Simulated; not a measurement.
Run report: C$_{4}$H$_{10}$Si, geometry relaxation

System: C$_{4}$H$_{10}$Si, SMILES [SiH3]C1CCC1.
Method: RKS PBE-D4/def2-SVP.

Figures and captions count atoms from 1; the log counts them from 0 in places.

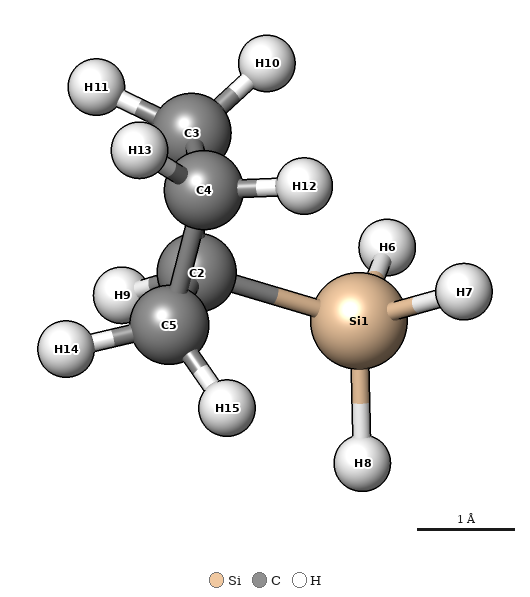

**Figure 1.** The starting structure (ball-and-stick view, seen at a tilt; atoms are numbered from 1 in the order of the input). Bond lengths as drawn: C–C 1.55 to 1.56 Å, C–H 1.11 Å, C–Si 1.90 Å and H–Si 1.51 Å.

The input:
```yaml
crystal:
  periodic: [false, false, false]
  atoms:
    - { symbol: Si, position_ang: [1.58160311, 0.47432375, 0.30191386] }
    - { symbol: C, position_ang: [0.05790957, -0.04522382, -0.69894287] }
    - { symbol: C, position_ang: [-1.2434043, 0.75397837, -0.36428832] }
    - { symbol: C, position_ang: [-1.72852107, -0.44457338, 0.49288516] }
    - { symbol: C, position_ang: [-0.65196737, -1.33725079, -0.17850844] }
    - { symbol: H, position_ang: [2.04847436, 1.84759224, -0.10746485] }
    - { symbol: H, position_ang: [1.24162443, 0.50948504, 1.77076317] }
    - { symbol: H, position_ang: [2.71230173, -0.50197308, 0.10244105] }
    - { symbol: H, position_ang: [0.34107745, -0.06057428, -1.77301743] }
    - { symbol: H, position_ang: [-1.1358706, 1.7338876, 0.14689535] }
    - { symbol: H, position_ang: [-1.87125557, 0.91096025, -1.26496412] }
    - { symbol: H, position_ang: [-1.53093862, -0.29275467, 1.57319497] }
    - { symbol: H, position_ang: [-2.78639615, -0.75407855, 0.37661316] }
    - { symbol: H, position_ang: [-1.06423826, -1.94236825, -1.01151867] }
    - { symbol: H, position_ang: [-0.0743387, -2.01948042, 0.480268] }
basis:
  gaussian: { orbitals: def2-SVP }
hamiltonian:
  xc: pbe
  dispersion: d4
relax:
  f_tol: 0.004
  max_steps: 150
```

Launched with:
```bash
dft run input.yaml --threads 4 --pin off --max-ram 10240MiB --backend cpu --events-out ev --progress --plain --runs-dir out
```

Log:
```
The last accepted step is kept in [file] (removed where the run ends without a failure and the disk answers)
Engine: dft, x86_64-unknown-linux-gnu
Functional definition: PBE
  parameter kappa = 0.804
  parameter beta = 0.06672455060314922
  exchange = pbe_x(kappa = kappa, mu = beta*pi^2/3)
  correlation = pbe_c(beta = beta)
1408 factors; their error is unknown
mean field evaluation 1: about -12160.9767 eV, gradient 6.4e1 eV
mean field evaluation 2: about -12134.2840 eV, gradient 1.2e2 eV
mean field evaluation 4: about -12172.0570 eV, gradient 4.7e0 eV
mean field evaluation 8: about -12172.1136 eV, gradient 2.1e-1 eV
mean field evaluation 16: about -12172.0176 eV, gradient 3.5e-4 eV
mean field -12172.01762170 eV, -447.3133971075 hartree, gradient 2.9e-5 eV, S^2 0.000000; 0 other end points of the search recorded, 0 dependent functions left out
the calculation of the forces begins
reference -12172.01765854 eV, -447.3133984616 hartree; 24, 24 occupied and 100, 100 virtual orbitals, 1408 factors
relax step   1: F+E_penalty+E_count = -12172.34769891 eV  Δ(F+E_penalty+E_count) = +0.000e0 eV  max|allowed force component| = 2.492e-2 eV/Å  Δτ_max = 0.0000 Å  (28 SCF iters, accepted)
these checks for a lower state are left out or cut short: starts, cluster_reference, orbital_swaps, neighbouring_geometries, increment
1408 factors; their error is unknown
mean field -12172.01761081 eV, -447.3133967073 hartree, gradient 1.1e-5 eV, S^2 0.000000; 0 other end points of the search recorded, 0 dependent functions left out
the calculation of the forces begins
reference -12172.01764765 eV, -447.3133980613 hartree; 24, 24 occupied and 100, 100 virtual orbitals, 1408 factors
relax step   2: F+E_penalty+E_count = -12172.34774974 eV  Δ(F+E_penalty+E_count) = -5.083e-5 eV  max|allowed force component| = 9.773e-3 eV/Å  Δτ_max = 0.0031 Å  (31 SCF iters, accepted)
these checks for a lower state are left out or cut short: starts, cluster_reference, orbital_swaps, neighbouring_geometries, increment
1408 factors; their error is unknown
mean field evaluation 32: about -12172.0176 eV, gradient 1.0e-5 eV
mean field -12172.01760017 eV, -447.3133963163 hartree, gradient 1.1e-5 eV, S^2 0.000000; 0 other end points of the search recorded, 0 dependent functions left out
the calculation of the forces begins
reference -12172.01763701 eV, -447.3133976703 hartree; 24, 24 occupied and 100, 100 virtual orbitals, 1408 factors
relax step   3: F+E_penalty+E_count = -12172.34777524 eV  Δ(F+E_penalty+E_count) = -2.550e-5 eV  max|allowed force component| = 2.901e-3 eV/Å  Δτ_max = 0.0034 Å  (32 SCF iters, accepted)
these checks for a lower state are left out or cut short: starts, cluster_reference, orbital_swaps, neighbouring_geometries, increment
1408 factors; their error is unknown
mean field -12172.01758761 eV, -447.3133958547 hartree, gradient 1.1e-5 eV, S^2 0.000000; 0 other end points of the search recorded, 0 dependent functions left out
the calculation of the forces begins
reference -12172.01762445 eV, -447.3133972088 hartree; 24, 24 occupied and 100, 100 virtual orbitals, 1408 factors
relax step   4: F+E_penalty+E_count = -12172.34779444 eV  Δ(F+E_penalty+E_count) = -1.920e-5 eV  max|allowed force component| = 5.020e-3 eV/Å  Δτ_max = 0.0047 Å  (31 SCF iters, accepted)
these checks for a lower state are left out or cut short: starts, cluster_reference, orbital_swaps, neighbouring_geometries, increment
1408 factors; their error is unknown
mean field -12172.01748439 eV, -447.3133920616 hartree, gradient 1.1e-5 eV, S^2 0.000000; 0 other end points of the search recorded, 0 dependent functions left out
the calculation of the forces begins
reference -12172.01752124 eV, -447.3133934159 hartree; 24, 24 occupied and 100, 100 virtual orbitals, 1408 factors
relax step   5: F+E_penalty+E_count = -12172.34767862 eV  Δ(F+E_penalty+E_count) = +1.158e-4 eV  max|allowed force component| = 3.383e-2 eV/Å  Δτ_max = 0.0052 Å  (31 SCF iters, rejected (line search))
these checks for a lower state are left out or cut short: starts, cluster_reference, orbital_swaps, neighbouring_geometries, increment
1408 factors; their error is unknown
mean field -12172.01757345 eV, -447.3133953343 hartree, gradient 1.1e-5 eV, S^2 0.000000; 0 other end points of the search recorded, 0 dependent functions left out
the calculation of the forces begins
reference -12172.01761030 eV, -447.3133966885 hartree; 24, 24 occupied and 100, 100 virtual orbitals, 1408 factors
relax step   6: F+E_penalty+E_count = -12172.34780475 eV  Δ(F+E_penalty+E_count) = -1.030e-5 eV  max|allowed force component| = 1.355e-3 eV/Å  Δτ_max = 0.0026 Å  (31 SCF iters, accepted)
these checks for a lower state are left out or cut short: starts, cluster_reference, orbital_swaps, neighbouring_geometries, increment
1408 factors; their error is unknown
mean field -12172.01753513 eV, -447.3133939263 hartree, gradient 1.1e-5 eV, S^2 0.000000; 0 other end points of the search recorded, 0 dependent functions left out
the calculation of the forces begins
reference -12172.01757199 eV, -447.3133952808 hartree; 24, 24 occupied and 100, 100 virtual orbitals, 1408 factors
relax step   7: F+E_penalty+E_count = -12172.34780966 eV  Δ(F+E_penalty+E_count) = -4.912e-6 eV  max|allowed force component| = 1.491e-3 eV/Å  Δτ_max = 0.0046 Å  (31 SCF iters, accepted)
1408 factors; their error is unknown
mean field evaluation 64: about -12172.0172 eV, gradient 4.0e-1 eV
```

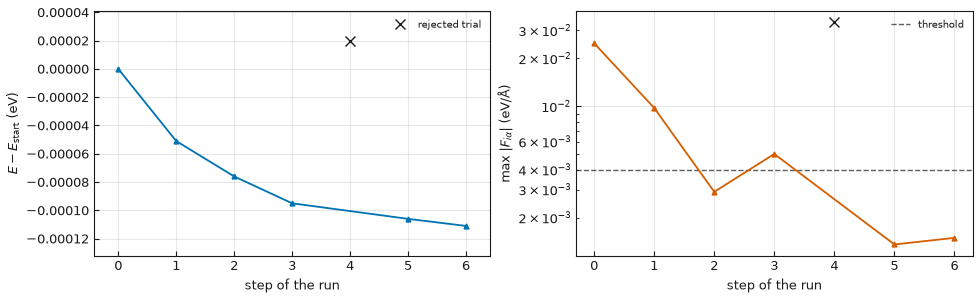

**Figure 2.** Progress of the relaxation, step by step (the first geometry is step 0 here and step 1 in the log).

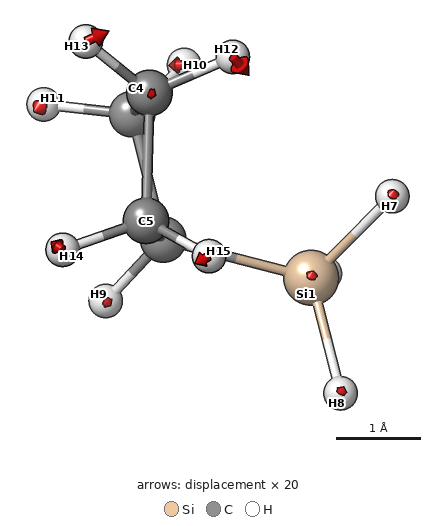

**Figure 3.** The starting structure with the displacements as red arrows, magnified 20 times (ball-and-stick view, seen at a tilt). The two geometries are laid on each other by the best rigid fit. H12 moves most after the best rigid fit: 0.018 Å. Largest moves by element: H 0.018 Å, Si 0.006 Å, C 0.005 Å. The energy falls by next to nothing (0.0 eV) in 6 geometry steps. The largest force component goes from 0.025 to 0.0015 eV/Å. The line search rejected the trial step at point 4 (counted from 0) and went back. (Atoms are counted from 1 in the order of the input.)

```
mean field -12172.01753513 eV, -447.3133939263 hartree, gradient 1.1e-5 eV, S^2 0.000000; 1 other end points of the search recorded, 0 dependent functions left out
the calculation of the forces begins
reference -12172.01757199 eV, -447.3133952808 hartree; 24, 24 occupied and 100, 100 virtual orbitals, 1408 factors
Total energy: -12172.34784651 eV, -447.3255326457 hartree
Atom 0 at     1.578139     0.473810     0.306200 Å, force     0.000532     0.000172    -0.000261 eV/Å
Atom 1 at     0.058030    -0.045420    -0.699632 Å, force    -0.001491    -0.000448    -0.000000 eV/Å
Atom 2 at    -1.244125     0.752676    -0.367876 Å, force     0.000371     0.000387     0.000631 eV/Å
Atom 3 at    -1.724200    -0.443091     0.494862 Å, force     0.000154     0.000015    -0.000418 eV/Å
Atom 4 at    -0.653258    -1.337242    -0.182065 Å, force     0.000447    -0.000060     0.000721 eV/Å
Atom 5 at     2.045648     1.847154    -0.101935 Å, force    -0.000156     0.000122    -0.000015 eV/Å
Atom 6 at     1.238309     0.508314     1.775270 Å, force    -0.000398    -0.000080    -0.000034 eV/Å
Atom 7 at     2.709762    -0.501338     0.106885 Å, force    -0.000113    -0.000233    -0.000072 eV/Å
Atom 8 at     0.346088    -0.059395    -1.772594 Å, force     0.000242     0.000166     0.000060 eV/Å
Atom 9 at    -1.140141     1.736051     0.137355 Å, force     0.000032     0.000141    -0.000050 eV/Å
Atom 10 at    -1.873230     0.901496    -1.269458 Å, force     0.000130    -0.000162    -0.000117 eV/Å
Atom 11 at    -1.513570    -0.287754     1.572198 Å, force     0.000147     0.000019    -0.000172 eV/Å
Atom 12 at    -2.783751    -0.751744     0.392459 Å, force     0.000021    -0.000053    -0.000163 eV/Å
Atom 13 at    -1.070904    -1.936395    -1.017146 Å, force     0.000080     0.000176    -0.000127 eV/Å
Atom 14 at    -0.076739    -2.025173     0.471747 Å, force     0.000003    -0.000162     0.000019 eV/Å
Dipole moment:    -0.168889    -0.056198    -0.094974 e Å
```

Trajectory as extended XYZ (Å, eV, eV/Å), 7 frames, from step=1 to step=7:
```
15
Properties=species:S:1:pos:R:3:forces:R:3 step=1 energy=-12172.34770
Si    1.5816    0.4743    0.3019   -0.0142  -0.0029  -0.0034
C     0.0579   -0.0452   -0.6989   -0.0119  -0.0035   0.0084
C    -1.2434    0.7540   -0.3643    0.0141  -0.0063   0.0157
C    -1.7285   -0.4446    0.4929    0.0047  -0.0011  -0.0249
C    -0.6520   -1.3373   -0.1785    0.0074   0.0151   0.0128
H     2.0485    1.8476   -0.1075    0.0010  -0.0020  -0.0001
H     1.2416    0.5095    1.7708    0.0031   0.0012   0.0046
H     2.7123   -0.5020    0.1024   -0.0007   0.0018  -0.0010
H     0.3411   -0.0606   -1.7730    0.0023   0.0004  -0.0029
H    -1.1359    1.7339    0.1469   -0.0021   0.0002   0.0005
H    -1.8713    0.9110   -1.2650   -0.0041  -0.0003  -0.0065
H    -1.5309   -0.2928    1.5732    0.0061   0.0014  -0.0050
H    -2.7864   -0.7541    0.3766   -0.0002   0.0005   0.0071
H    -1.0642   -1.9424   -1.0115   -0.0037  -0.0033  -0.0063
H    -0.0743   -2.0195    0.4803   -0.0017  -0.0013   0.0010
15
Properties=species:S:1:pos:R:3:forces:R:3 step=2 energy=-12172.34775
Si    1.5802    0.4742    0.3028   -0.0009  -0.0012  -0.0045
C     0.0576   -0.0454   -0.6992   -0.0045  -0.0004   0.0078
C    -1.2433    0.7540   -0.3647    0.0038  -0.0074   0.0047
C    -1.7279   -0.4445    0.4923    0.0006  -0.0006  -0.0098
C    -0.6519   -1.3375   -0.1790   -0.0005   0.0092   0.0036
H     2.0478    1.8470   -0.1070   -0.0005   0.0004   0.0003
H     1.2419    0.5098    1.7722   -0.0006  -0.0001   0.0002
H     2.7111   -0.5016    0.1026    0.0002  -0.0004   0.0004
H     0.3415   -0.0606   -1.7732    0.0032   0.0009   0.0003
H    -1.1361    1.7339    0.1466   -0.0010   0.0000  -0.0008
H    -1.8714    0.9108   -1.2655   -0.0011   0.0000  -0.0027
H    -1.5282   -0.2921    1.5721    0.0031   0.0008  -0.0006
H    -2.7861   -0.7538    0.3785   -0.0003   0.0003   0.0044
H    -1.0646   -1.9425   -1.0121   -0.0007  -0.0009  -0.0027
H    -0.0747   -2.0199    0.4800   -0.0007  -0.0006  -0.0006
15
Properties=species:S:1:pos:R:3:forces:R:3 step=3 energy=-12172.34778
Si    1.5796    0.4740    0.3034    0.0029   0.0007   0.0006
C     0.0576   -0.0454   -0.6990   -0.0007   0.0001   0.0001
C    -1.2435    0.7537   -0.3654   -0.0009  -0.0008   0.0001
C    -1.7273   -0.4443    0.4923   -0.0022  -0.0007  -0.0014
C    -0.6522   -1.3374   -0.1796   -0.0012   0.0002   0.0002
H     2.0472    1.8469   -0.1063   -0.0005   0.0006   0.0000
H     1.2417    0.5097    1.7730   -0.0008  -0.0004  -0.0011
H     2.7106   -0.5016    0.1032    0.0000  -0.0007   0.0002
H     0.3427   -0.0602   -1.7727    0.0015   0.0004   0.0004
H    -1.1371    1.7340    0.1453   -0.0007   0.0008  -0.0013
H    -1.8716    0.9095   -1.2665    0.0012  -0.0012   0.0005
H    -1.5249   -0.2912    1.5715    0.0014   0.0005   0.0012
H    -2.7859   -0.7535    0.3815   -0.0003   0.0001   0.0015
H    -1.0654   -1.9416   -1.0132    0.0004   0.0018   0.0003
H    -0.0754   -2.0206    0.4788   -0.0001  -0.0012  -0.0012
15
Properties=species:S:1:pos:R:3:forces:R:3 step=4 energy=-12172.34779
Si    1.5791    0.4740    0.3045    0.0036   0.0006   0.0028
C     0.0577   -0.0454   -0.6987    0.0003  -0.0001  -0.0050
C    -1.2439    0.7532   -0.3663   -0.0019   0.0028  -0.0010
C    -1.7264   -0.4440    0.4930   -0.0027  -0.0003   0.0032
C    -0.6528   -1.3374   -0.1806    0.0001  -0.0034  -0.0001
H     2.0465    1.8469   -0.1051   -0.0002   0.0003   0.0002
H     1.2411    0.5095    1.7741   -0.0006  -0.0003  -0.0014
H     2.7101   -0.5017    0.1043    0.0003  -0.0002   0.0003
H     0.3443   -0.0597   -1.7721    0.0003   0.0001   0.0007
H    -1.1386    1.7346    0.1425   -0.0002   0.0005  -0.0010
H    -1.8719    0.9067   -1.2679    0.0008  -0.0020   0.0015
H    -1.5204   -0.2899    1.5714    0.0000   0.0001   0.0006
H    -2.7854   -0.7529    0.3860    0.0002   0.0000  -0.0007
H    -1.0671   -1.9398   -1.0150   -0.0002   0.0025   0.0010
H    -0.0763   -2.0224    0.4763    0.0001  -0.0007  -0.0010
15
Properties=species:S:1:pos:R:3:forces:R:3 step=5 energy=-12172.34768 accepted=F
Si    1.5797    0.4739    0.3051   -0.0026   0.0014  -0.0043
C     0.0588   -0.0451   -0.7001   -0.0196  -0.0042   0.0309
C    -1.2437    0.7518   -0.3665   -0.0051   0.0203  -0.0047
C    -1.7269   -0.4438    0.4949    0.0338   0.0075  -0.0149
C    -0.6533   -1.3358   -0.1808    0.0045  -0.0213  -0.0043
H     2.0469    1.8473   -0.1036    0.0009  -0.0006   0.0004
H     1.2403    0.5089    1.7741   -0.0009  -0.0005   0.0017
H     2.7112   -0.5014    0.1056   -0.0013   0.0007  -0.0002
H     0.3460   -0.0594   -1.7733   -0.0054  -0.0013   0.0032
H    -1.1392    1.7346    0.1395   -0.0029   0.0044   0.0004
H    -1.8722    0.9015   -1.2680   -0.0057   0.0068  -0.0074
H    -1.5194   -0.2894    1.5728    0.0005   0.0010   0.0049
H    -2.7861   -0.7529    0.3888    0.0058   0.0014  -0.0022
H    -1.0696   -1.9353   -1.0159   -0.0021  -0.0110  -0.0051
H    -0.0766   -2.0229    0.4736    0.0001  -0.0047   0.0014
15
Properties=species:S:1:pos:R:3:forces:R:3 step=6 energy=-12172.34780
Si    1.5788    0.4739    0.3051    0.0005   0.0000   0.0003
C     0.0579   -0.0454   -0.6991   -0.0007  -0.0002  -0.0014
C    -1.2439    0.7531   -0.3668    0.0002   0.0007   0.0000
C    -1.7256   -0.4436    0.4938   -0.0004  -0.0001   0.0007
C    -0.6529   -1.3373   -0.1811    0.0005  -0.0005   0.0002
H     2.0462    1.8471   -0.1038    0.0001   0.0003   0.0001
H     1.2398    0.5089    1.7743   -0.0002  -0.0001   0.0004
H     2.7101   -0.5016    0.1053    0.0003  -0.0001   0.0001
H     0.3448   -0.0596   -1.7724    0.0004   0.0001   0.0002
H    -1.1391    1.7352    0.1406   -0.0003   0.0003  -0.0007
H    -1.8723    0.9046   -1.2684   -0.0001  -0.0005   0.0001
H    -1.5180   -0.2891    1.5718   -0.0002   0.0000   0.0002
H    -2.7848   -0.7525    0.3882    0.0002   0.0001   0.0003
H    -1.0685   -1.9384   -1.0158   -0.0004   0.0005   0.0001
H    -0.0764   -2.0235    0.4746    0.0000  -0.0004  -0.0006
15
Properties=species:S:1:pos:R:3:forces:R:3 step=7 energy=-12172.34781
Si    1.5781    0.4738    0.3062    0.0005   0.0002  -0.0003
C     0.0580   -0.0454   -0.6996   -0.0015  -0.0004   0.0000
C    -1.2441    0.7527   -0.3679    0.0004   0.0004   0.0006
C    -1.7242   -0.4431    0.4949    0.0002   0.0000  -0.0004
C    -0.6533   -1.3372   -0.1821    0.0004  -0.0001   0.0007
H     2.0456    1.8472   -0.1019   -0.0002   0.0001   0.0000
H     1.2383    0.5083    1.7753   -0.0004  -0.0001   0.0000
H     2.7098   -0.5013    0.1069   -0.0001  -0.0002  -0.0001
H     0.3461   -0.0594   -1.7726    0.0002   0.0002   0.0001
H    -1.1401    1.7361    0.1374    0.0000   0.0001  -0.0001
H    -1.8732    0.9015   -1.2695    0.0001  -0.0002  -0.0001
H    -1.5136   -0.2878    1.5722    0.0001   0.0000  -0.0002
H    -2.7838   -0.7517    0.3925    0.0000  -0.0001  -0.0002
H    -1.0709   -1.9364   -1.0171    0.0001   0.0002  -0.0001
H    -0.0767   -2.0252    0.4717    0.0000  -0.0002   0.0000
```

Summary:

| quantity | value |
| --- | --- |
| outcome | converged |
| total energy | −12172.3478 eV |
| mean-field energy | −12172.0176 eV |
| SCF solution under orbital rotations | stable |
| largest force (length of the vector) at the end | 0.002 eV/Å |
| hardware | 4 threads of Intel Xeon @ 2.50GHz (Skylake/Cascade Lake), 64 GiB of memory available, shared host |
| wall time | 11 s (CPU time 42 s) |
| peak memory | 0.18 GiB |
